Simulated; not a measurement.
## Molecular dynamics of AlH4Cl (part 1 of 3)

- system: AlH4Cl
- method: RKS B3LYP-D4/def2-SVP

It belongs to a series of runs on one base structure; here: dynamics from the highest image of the converged band.

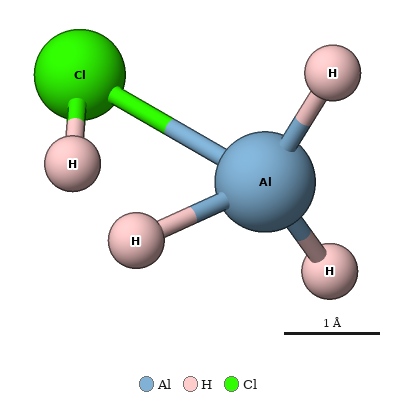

**Figure 1.** The starting structure (ball-and-stick view, seen at a tilt). Sticks mark near contacts.

Input:
```yaml
crystal:
  periodic: [false, false, false]
  atoms:
    - { symbol: Al, position_ang: [0.008016, -0.067763, 0.033032] }
    - { symbol: H, position_ang: [0.012389, 0.140608, 1.668976] }
    - { symbol: H, position_ang: [1.40457, 0.14656, -0.667943] }
    - { symbol: H, position_ang: [-1.406977, 0.069269, -0.650174] }
    - { symbol: Cl, position_ang: [0.080149, -2.437076, 1.00177] }
    - { symbol: H, position_ang: [0.050952, -1.232399, 1.712339] }
basis:
  gaussian: { orbitals: def2-SVP }
hamiltonian:
  xc: b3lyp
  dispersion: d4
md:
  timestep: 0.5
  n_steps: 200
  ensemble: nve
  temperature: 100.0
  initial_velocities: maxwell_boltzmann
  seed: 6590
```

Launch command:
```bash
dft run input.yaml --threads 1 --pin off --max-ram 2048MiB --backend cpu --events-out ev --progress --plain --runs-dir out
```

Output:
```
Engine: dft, aarch64-unknown-linux-gnu
Functional definition: B3LYP
  parameter a0 = 0.2
  parameter ax = 0.72
  parameter ac = 0.81
  exchange = (1 - a0 - ax)*slater_x + ax*b88_x + a0*exact_x
  correlation = (1 - ac)*vwn_rpa_c + ac*lyp_c
567 factors; integrals over basis functions are off by at most 3.2e-4 eV
mean field evaluation 1: about -19178.6763 eV, gradient 1.1e1 eV
mean field evaluation 2: about -19179.1312 eV, gradient 3.5e0 eV
mean field evaluation 4: about -19179.1868 eV, gradient 2.4e-1 eV
mean field evaluation 8: about -19179.1867 eV, gradient 1.3e-3 eV
mean field -19179.18672544 eV, -704.8221120403 hartree, gradient 3.3e-5 eV, S^2 0.000000; 0 other end points of the search recorded, 0 dependent functions left out
the calculation of the forces begins
reference -19179.18695654 eV, -704.8221205331 hartree; 17, 17 occupied and 39, 39 virtual orbitals, 567 factors
md step     0: t =     0.00 fs  T =   100.0 K  F+E_penalty+E_count = -19179.32717869 eV  E_kin = 0.051704 eV  conserved = -19179.27547469 eV  (20 SCF iters)
these checks for a lower state are left out or cut short: starts, cluster_reference, orbital_swaps, neighbouring_geometries, increment
567 factors; integrals over basis functions are off by at most 3.2e-4 eV
mean field evaluation 16: about -19179.1860 eV, gradient 5.7e-4 eV
mean field -19179.18603174 eV, -704.8220865472 hartree, gradient 1.3e-5 eV, S^2 0.000000; 0 other end points of the search recorded, 0 dependent functions left out
the calculation of the forces begins
reference -19179.18626289 eV, -704.8220950418 hartree; 17, 17 occupied and 39, 39 virtual orbitals, 567 factors
md step     1: t =     0.50 fs  T =    98.7 K  F+E_penalty+E_count = -19179.32651912 eV  E_kin = 0.051050 eV  conserved = -19179.27546952 eV  (20 SCF iters)
[... from here on the SCF iterations and repeated set-up lines of each step are left out, up to the last step ...]
md step     2: t =     1.00 fs  T =    95.6 K  F+E_penalty+E_count = -19179.32488985 eV  E_kin = 0.049431 eV  conserved = -19179.27545859 eV  (20 SCF iters)
md step     3: t =     1.50 fs  T =    90.9 K  F+E_penalty+E_count = -19179.32246130 eV  E_kin = 0.047018 eV  conserved = -19179.27544319 eV  (20 SCF iters)
md step     4: t =     2.00 fs  T =    85.2 K  F+E_penalty+E_count = -19179.31947494 eV  E_kin = 0.044050 eV  conserved = -19179.27542482 eV  (20 SCF iters)
md step     5: t =     2.50 fs  T =    78.9 K  F+E_penalty+E_count = -19179.31621755 eV  E_kin = 0.040812 eV  conserved = -19179.27540568 eV  (20 SCF iters)
md step     6: t =     3.00 fs  T =    72.7 K  F+E_penalty+E_count = -19179.31299056 eV  E_kin = 0.037603 eV  conserved = -19179.27538759 eV  (20 SCF iters)
md step     7: t =     3.50 fs  T =    67.1 K  F+E_penalty+E_count = -19179.31008029 eV  E_kin = 0.034708 eV  conserved = -19179.27537222 eV  (19 SCF iters)
md step     8: t =     4.00 fs  T =    62.6 K  F+E_penalty+E_count = -19179.30773032 eV  E_kin = 0.032369 eV  conserved = -19179.27536099 eV  (19 SCF iters)
md step     9: t =     4.50 fs  T =    59.5 K  F+E_penalty+E_count = -19179.30611883 eV  E_kin = 0.030764 eV  conserved = -19179.27535492 eV  (19 SCF iters)
md step    10: t =     5.00 fs  T =    58.0 K  F+E_penalty+E_count = -19179.30534259 eV  E_kin = 0.029988 eV  conserved = -19179.27535448 eV  (19 SCF iters)
md step    11: t =     5.50 fs  T =    58.1 K  F+E_penalty+E_count = -19179.30540884 eV  E_kin = 0.030049 eV  conserved = -19179.27535979 eV  (19 SCF iters)
md step    12: t =     6.00 fs  T =    59.7 K  F+E_penalty+E_count = -19179.30623477 eV  E_kin = 0.030864 eV  conserved = -19179.27537035 eV  (19 SCF iters)
md step    13: t =     6.50 fs  T =    62.4 K  F+E_penalty+E_count = -19179.30765526 eV  E_kin = 0.032270 eV  conserved = -19179.27538554 eV  (20 SCF iters)
md step    14: t =     7.00 fs  T =    65.8 K  F+E_penalty+E_count = -19179.30943642 eV  E_kin = 0.034033 eV  conserved = -19179.27540378 eV  (20 SCF iters)
md step    15: t =     7.50 fs  T =    69.4 K  F+E_penalty+E_count = -19179.31129750 eV  E_kin = 0.035874 eV  conserved = -19179.27542358 eV  (20 SCF iters)
md step    16: t =     8.00 fs  T =    72.5 K  F+E_penalty+E_count = -19179.31293714 eV  E_kin = 0.037494 eV  conserved = -19179.27544294 eV  (20 SCF iters)
md step    17: t =     8.50 fs  T =    74.7 K  F+E_penalty+E_count = -19179.31406585 eV  E_kin = 0.038606 eV  conserved = -19179.27545960 eV  (20 SCF iters)
md step    18: t =     9.00 fs  T =    75.4 K  F+E_penalty+E_count = -19179.31444214 eV  E_kin = 0.038971 eV  conserved = -19179.27547116 eV  (23 SCF iters)
md step    19: t =     9.50 fs  T =    74.3 K  F+E_penalty+E_count = -19179.31391000 eV  E_kin = 0.038435 eV  conserved = -19179.27547538 eV  (21 SCF iters)
md step    20: t =    10.00 fs  T =    71.5 K  F+E_penalty+E_count = -19179.31243217 eV  E_kin = 0.036961 eV  conserved = -19179.27547075 eV  (24 SCF iters)
md step    21: t =    10.50 fs  T =    67.0 K  F+E_penalty+E_count = -19179.31011141 eV  E_kin = 0.034654 eV  conserved = -19179.27545699 eV  (20 SCF iters)
md step    22: t =    11.00 fs  T =    61.4 K  F+E_penalty+E_count = -19179.30719142 eV  E_kin = 0.031756 eV  conserved = -19179.27543576 eV  (20 SCF iters)
md step    23: t =    11.50 fs  T =    55.4 K  F+E_penalty+E_count = -19179.30402937 eV  E_kin = 0.028619 eV  conserved = -19179.27541066 eV  (20 SCF iters)
md step    24: t =    12.00 fs  T =    49.6 K  F+E_penalty+E_count = -19179.30103905 eV  E_kin = 0.025653 eV  conserved = -19179.27538636 eV  (20 SCF iters)
md step    25: t =    12.50 fs  T =    45.0 K  F+E_penalty+E_count = -19179.29861395 eV  E_kin = 0.023246 eV  conserved = -19179.27536826 eV  (20 SCF iters)
md step    26: t =    13.00 fs  T =    41.9 K  F+E_penalty+E_count = -19179.29704548 eV  E_kin = 0.021685 eV  conserved = -19179.27536043 eV  (19 SCF iters)
md step    27: t =    13.50 fs  T =    40.8 K  F+E_penalty+E_count = -19179.29646101 eV  E_kin = 0.021097 eV  conserved = -19179.27536442 eV  (20 SCF iters)
md step    28: t =    14.00 fs  T =    41.4 K  F+E_penalty+E_count = -19179.29680066 eV  E_kin = 0.021422 eV  conserved = -19179.27537874 eV  (20 SCF iters)
md step    29: t =    14.50 fs  T =    43.4 K  F+E_penalty+E_count = -19179.29784082 eV  E_kin = 0.022441 eV  conserved = -19179.27539937 eV  (20 SCF iters)
md step    30: t =    15.00 fs  T =    46.1 K  F+E_penalty+E_count = -19179.29925680 eV  E_kin = 0.023836 eV  conserved = -19179.27542114 eV  (19 SCF iters)
md step    31: t =    15.50 fs  T =    48.9 K  F+E_penalty+E_count = -19179.30070376 eV  E_kin = 0.025265 eV  conserved = -19179.27543890 eV  (19 SCF iters)
md step    32: t =    16.00 fs  T =    51.1 K  F+E_penalty+E_count = -19179.30189405 eV  E_kin = 0.026444 eV  conserved = -19179.27544982 eV  (19 SCF iters)
md step    33: t =    16.50 fs  T =    52.6 K  F+E_penalty+E_count = -19179.30264751 eV  E_kin = 0.027195 eV  conserved = -19179.27545260 eV  (19 SCF iters)
md step    34: t =    17.00 fs  T =    53.1 K  F+E_penalty+E_count = -19179.30291144 eV  E_kin = 0.027463 eV  conserved = -19179.27544804 eV  (19 SCF iters)
md step    35: t =    17.50 fs  T =    52.8 K  F+E_penalty+E_count = -19179.30274929 eV  E_kin = 0.027311 eV  conserved = -19179.27543831 eV  (20 SCF iters)
md step    36: t =    18.00 fs  T =    52.0 K  F+E_penalty+E_count = -19179.30230857 eV  E_kin = 0.026883 eV  conserved = -19179.27542599 eV  (20 SCF iters)
md step    37: t =    18.50 fs  T =    51.0 K  F+E_penalty+E_count = -19179.30178017 eV  E_kin = 0.026367 eV  conserved = -19179.27541359 eV  (20 SCF iters)
md step    38: t =    19.00 fs  T =    50.2 K  F+E_penalty+E_count = -19179.30135794 eV  E_kin = 0.025955 eV  conserved = -19179.27540322 eV  (20 SCF iters)
md step    39: t =    19.50 fs  T =    49.9 K  F+E_penalty+E_count = -19179.30120490 eV  E_kin = 0.025809 eV  conserved = -19179.27539621 eV  (20 SCF iters)
md step    40: t =    20.00 fs  T =    50.4 K  F+E_penalty+E_count = -19179.30142911 eV  E_kin = 0.026036 eV  conserved = -19179.27539357 eV  (20 SCF iters)
md step    41: t =    20.50 fs  T =    51.6 K  F+E_penalty+E_count = -19179.30206847 eV  E_kin = 0.026673 eV  conserved = -19179.27539583 eV  (21 SCF iters)
md step    42: t =    21.00 fs  T =    53.5 K  F+E_penalty+E_count = -19179.30308426 eV  E_kin = 0.027682 eV  conserved = -19179.27540265 eV  (20 SCF iters)
md step    43: t =    21.50 fs  T =    56.0 K  F+E_penalty+E_count = -19179.30436477 eV  E_kin = 0.028951 eV  conserved = -19179.27541338 eV  (20 SCF iters)
md step    44: t =    22.00 fs  T =    58.6 K  F+E_penalty+E_count = -19179.30573777 eV  E_kin = 0.030311 eV  conserved = -19179.27542664 eV  (19 SCF iters)
md step    45: t =    22.50 fs  T =    61.0 K  F+E_penalty+E_count = -19179.30699432 eV  E_kin = 0.031554 eV  conserved = -19179.27544033 eV  (19 SCF iters)
md step    46: t =    23.00 fs  T =    62.8 K  F+E_penalty+E_count = -19179.30792381 eV  E_kin = 0.032472 eV  conserved = -19179.27545170 eV  (19 SCF iters)
md step    47: t =    23.50 fs  T =    63.6 K  F+E_penalty+E_count = -19179.30835873 eV  E_kin = 0.032901 eV  conserved = -19179.27545770 eV  (19 SCF iters)
md step    48: t =    24.00 fs  T =    63.4 K  F+E_penalty+E_count = -19179.30822274 eV  E_kin = 0.032767 eV  conserved = -19179.27545539 eV  (20 SCF iters)
md step    49: t =    24.50 fs  T =    62.1 K  F+E_penalty+E_count = -19179.30757278 eV  E_kin = 0.032129 eV  conserved = -19179.27544330 eV  (20 SCF iters)
md step    50: t =    25.00 fs  T =    60.3 K  F+E_penalty+E_count = -19179.30661949 eV  E_kin = 0.031197 eV  conserved = -19179.27542218 eV  (20 SCF iters)
md step    51: t =    25.50 fs  T =    58.6 K  F+E_penalty+E_count = -19179.30571277 eV  E_kin = 0.030317 eV  conserved = -19179.27539552 eV  (20 SCF iters)
md step    52: t =    26.00 fs  T =    57.9 K  F+E_penalty+E_count = -19179.30528409 eV  E_kin = 0.029915 eV  conserved = -19179.27536939 eV  (20 SCF iters)
md step    53: t =    26.50 fs  T =    58.8 K  F+E_penalty+E_count = -19179.30575050 eV  E_kin = 0.030399 eV  conserved = -19179.27535104 eV  (19 SCF iters)
md step    54: t =    27.00 fs  T =    62.0 K  F+E_penalty+E_count = -19179.30740179 eV  E_kin = 0.032055 eV  conserved = -19179.27534680 eV  (19 SCF iters)
md step    55: t =    27.50 fs  T =    67.6 K  F+E_penalty+E_count = -19179.31030407 eV  E_kin = 0.034944 eV  conserved = -19179.27535968 eV  (19 SCF iters)
md step    56: t =    28.00 fs  T =    75.2 K  F+E_penalty+E_count = -19179.31425444 eV  E_kin = 0.038866 eV  conserved = -19179.27538808 eV  (19 SCF iters)
md step    57: t =    28.50 fs  T =    83.9 K  F+E_penalty+E_count = -19179.31880722 eV  E_kin = 0.043381 eV  conserved = -19179.27542612 eV  (20 SCF iters)
md step    58: t =    29.00 fs  T =    92.6 K  F+E_penalty+E_count = -19179.32336731 eV  E_kin = 0.047902 eV  conserved = -19179.27546511 eV  (20 SCF iters)
md step    59: t =    29.50 fs  T =   100.2 K  F+E_penalty+E_count = -19179.32732505 eV  E_kin = 0.051829 eV  conserved = -19179.27549631 eV  (20 SCF iters)
md step    60: t =    30.00 fs  T =   105.8 K  F+E_penalty+E_count = -19179.33019331 eV  E_kin = 0.054680 eV  conserved = -19179.27551315 eV  (20 SCF iters)
md step    61: t =    30.50 fs  T =   108.7 K  F+E_penalty+E_count = -19179.33171139 eV  E_kin = 0.056199 eV  conserved = -19179.27551252 eV  (20 SCF iters)
md step    62: t =    31.00 fs  T =   109.1 K  F+E_penalty+E_count = -19179.33189416 eV  E_kin = 0.056399 eV  conserved = -19179.27549516 eV  (20 SCF iters)
md step    63: t =    31.50 fs  T =   107.5 K  F+E_penalty+E_count = -19179.33102143 eV  E_kin = 0.055556 eV  conserved = -19179.27546496 eV  (21 SCF iters)
md step    64: t =    32.00 fs  T =   104.7 K  F+E_penalty+E_count = -19179.32957613 eV  E_kin = 0.054148 eV  conserved = -19179.27542785 eV  (20 SCF iters)
md step    65: t =    32.50 fs  T =   102.0 K  F+E_penalty+E_count = -19179.32814846 eV  E_kin = 0.052757 eV  conserved = -19179.27539114 eV  (20 SCF iters)
md step    66: t =    33.00 fs  T =   100.5 K  F+E_penalty+E_count = -19179.32732280 eV  E_kin = 0.051961 eV  conserved = -19179.27536155 eV  (20 SCF iters)
md step    67: t =    33.50 fs  T =   101.0 K  F+E_penalty+E_count = -19179.32756883 eV  E_kin = 0.052224 eV  conserved = -19179.27534475 eV  (20 SCF iters)
md step    68: t =    34.00 fs  T =   104.1 K  F+E_penalty+E_count = -19179.32915195 eV  E_kin = 0.053808 eV  conserved = -19179.27534413 eV  (20 SCF iters)
md step    69: t =    34.50 fs  T =   109.7 K  F+E_penalty+E_count = -19179.33207967 eV  E_kin = 0.056719 eV  conserved = -19179.27536030 eV  (20 SCF iters)
md step    70: t =    35.00 fs  T =   117.4 K  F+E_penalty+E_count = -19179.33609521 eV  E_kin = 0.060705 eV  conserved = -19179.27539053 eV  (20 SCF iters)
md step    71: t =    35.50 fs  T =   126.3 K  F+E_penalty+E_count = -19179.34072481 eV  E_kin = 0.065297 eV  conserved = -19179.27542826 eV  (20 SCF iters)
md step    72: t =    36.00 fs  T =   135.2 K  F+E_penalty+E_count = -19179.34537799 eV  E_kin = 0.069913 eV  conserved = -19179.27546510 eV  (23 SCF iters)
md step    73: t =    36.50 fs  T =   143.1 K  F+E_penalty+E_count = -19179.34948236 eV  E_kin = 0.073991 eV  conserved = -19179.27549169 eV  (23 SCF iters)
md step    74: t =    37.00 fs  T =   149.2 K  F+E_penalty+E_count = -19179.35262763 eV  E_kin = 0.077127 eV  conserved = -19179.27550074 eV  (23 SCF iters)
md step    75: t =    37.50 fs  T =   153.2 K  F+E_penalty+E_count = -19179.35467736 eV  E_kin = 0.079188 eV  conserved = -19179.27548946 eV  (23 SCF iters)
md step    76: t =    38.00 fs  T =   155.4 K  F+E_penalty+E_count = -19179.35580900 eV  E_kin = 0.080348 eV  conserved = -19179.27546139 eV  (23 SCF iters)
md step    77: t =    38.50 fs  T =   156.7 K  F+E_penalty+E_count = -19179.35645627 eV  E_kin = 0.081030 eV  conserved = -19179.27542613 eV  (20 SCF iters)
md step    78: t =    39.00 fs  T =   158.1 K  F+E_penalty+E_count = -19179.35716017 eV  E_kin = 0.081764 eV  conserved = -19179.27539639 eV  (20 SCF iters)
md step    79: t =    39.50 fs  T =   160.5 K  F+E_penalty+E_count = -19179.35837396 eV  E_kin = 0.082991 eV  conserved = -19179.27538329 eV  (20 SCF iters)
md step    80: t =    40.00 fs  T =   164.2 K  F+E_penalty+E_count = -19179.36029448 eV  E_kin = 0.084903 eV  conserved = -19179.27539167 eV  (20 SCF iters)
md step    81: t =    40.50 fs  T =   169.0 K  F+E_penalty+E_count = -19179.36278923 eV  E_kin = 0.087371 eV  conserved = -19179.27541816 eV  (20 SCF iters)
md step    82: t =    41.00 fs  T =   174.1 K  F+E_penalty+E_count = -19179.36544960 eV  E_kin = 0.089997 eV  conserved = -19179.27545252 eV  (23 SCF iters)
md step    83: t =    41.50 fs  T =   178.4 K  F+E_penalty+E_count = -19179.36774760 eV  E_kin = 0.092266 eV  conserved = -19179.27548206 eV  (22 SCF iters)
md step    84: t =    42.00 fs  T =   181.3 K  F+E_penalty+E_count = -19179.36923106 eV  E_kin = 0.093735 eV  conserved = -19179.27549643 eV  (23 SCF iters)
md step    85: t =    42.50 fs  T =   182.2 K  F+E_penalty+E_count = -19179.36968403 eV  E_kin = 0.094193 eV  conserved = -19179.27549093 eV  (23 SCF iters)
md step    86: t =    43.00 fs  T =   181.3 K  F+E_penalty+E_count = -19179.36920228 eV  E_kin = 0.093735 eV  conserved = -19179.27546701 eV  (23 SCF iters)
md step    87: t =    43.50 fs  T =   179.4 K  F+E_penalty+E_count = -19179.36817170 eV  E_kin = 0.092741 eV  conserved = -19179.27543110 eV  (24 SCF iters)
md step    88: t =    44.00 fs  T =   177.5 K  F+E_penalty+E_count = -19179.36716835 eV  E_kin = 0.091776 eV  conserved = -19179.27539231 eV  (20 SCF iters)
md step    89: t =    44.50 fs  T =   176.9 K  F+E_penalty+E_count = -19179.36681562 eV  E_kin = 0.091456 eV  conserved = -19179.27535983 eV  (20 SCF iters)
md step    90: t =    45.00 fs  T =   178.5 K  F+E_penalty+E_count = -19179.36763618 eV  E_kin = 0.092295 eV  conserved = -19179.27534145 eV  (20 SCF iters)
md step    91: t =    45.50 fs  T =   182.9 K  F+E_penalty+E_count = -19179.36992763 eV  E_kin = 0.094586 eV  conserved = -19179.27534211 eV  (20 SCF iters)
md step    92: t =    46.00 fs  T =   190.2 K  F+E_penalty+E_count = -19179.37368376 eV  E_kin = 0.098321 eV  conserved = -19179.27536312 eV  (20 SCF iters)
md step    93: t =    46.50 fs  T =   199.5 K  F+E_penalty+E_count = -19179.37857407 eV  E_kin = 0.103172 eV  conserved = -19179.27540171 eV  (20 SCF iters)
md step    94: t =    47.00 fs  T =   209.9 K  F+E_penalty+E_count = -19179.38398903 eV  E_kin = 0.108538 eV  conserved = -19179.27545110 eV  (24 SCF iters)
md step    95: t =    47.50 fs  T =   219.8 K  F+E_penalty+E_count = -19179.38914988 eV  E_kin = 0.113649 eV  conserved = -19179.27550106 eV  (24 SCF iters)
md step    96: t =    48.00 fs  T =   227.7 K  F+E_penalty+E_count = -19179.39327211 eV  E_kin = 0.117733 eV  conserved = -19179.27553951 eV  (24 SCF iters)
md step    97: t =    48.50 fs  T =   232.5 K  F+E_penalty+E_count = -19179.39575536 eV  E_kin = 0.120200 eV  conserved = -19179.27555534 eV  (23 SCF iters)
md step    98: t =    49.00 fs  T =   233.7 K  F+E_penalty+E_count = -19179.39635526 eV  E_kin = 0.120813 eV  conserved = -19179.27554204 eV  (23 SCF iters)
md step    99: t =    49.50 fs  T =   231.7 K  F+E_penalty+E_count = -19179.39528109 eV  E_kin = 0.119780 eV  conserved = -19179.27550104 eV  (23 SCF iters)
md step   100: t =    50.00 fs  T =   227.7 K  F+E_penalty+E_count = -19179.39316933 eV  E_kin = 0.117726 eV  conserved = -19179.27544303 eV  (23 SCF iters)
md step   101: t =    50.50 fs  T =   223.4 K  F+E_penalty+E_count = -19179.39091670 eV  E_kin = 0.115531 eV  conserved = -19179.27538585 eV  (23 SCF iters)
md step   102: t =    51.00 fs  T =   220.6 K  F+E_penalty+E_count = -19179.38940911 eV  E_kin = 0.114062 eV  conserved = -19179.27534729 eV  (23 SCF iters)
md step   103: t =    51.50 fs  T =   220.3 K  F+E_penalty+E_count = -19179.38924298 eV  E_kin = 0.113903 eV  conserved = -19179.27533965 eV  (21 SCF iters)
md step   104: t =    52.00 fs  T =   222.8 K  F+E_penalty+E_count = -19179.39054306 eV  E_kin = 0.115179 eV  conserved = -19179.27536373 eV  (23 SCF iters)
md step   105: t =    52.50 fs  T =   227.3 K  F+E_penalty+E_count = -19179.39295285 eV  E_kin = 0.117544 eV  conserved = -19179.27540862 eV  (23 SCF iters)
md step   106: t =    53.00 fs  T =   232.7 K  F+E_penalty+E_count = -19179.39579573 eV  E_kin = 0.120338 eV  conserved = -19179.27545795 eV  (23 SCF iters)
md step   107: t =    53.50 fs  T =   237.6 K  F+E_penalty+E_count = -19179.39832715 eV  E_kin = 0.122831 eV  conserved = -19179.27549604 eV  (23 SCF iters)
md step   108: t =    54.00 fs  T =   240.7 K  F+E_penalty+E_count = -19179.39997603 eV  E_kin = 0.124463 eV  conserved = -19179.27551319 eV  (23 SCF iters)
```

The B3LYP-D4/def2-SVP dynamics run behind this (6 atoms in its input) took 4.4 min of wall time on one thread of Arm Neoverse V1, with a peak memory of 0.1 GiB. The host was shared with other jobs. The program was a development build.
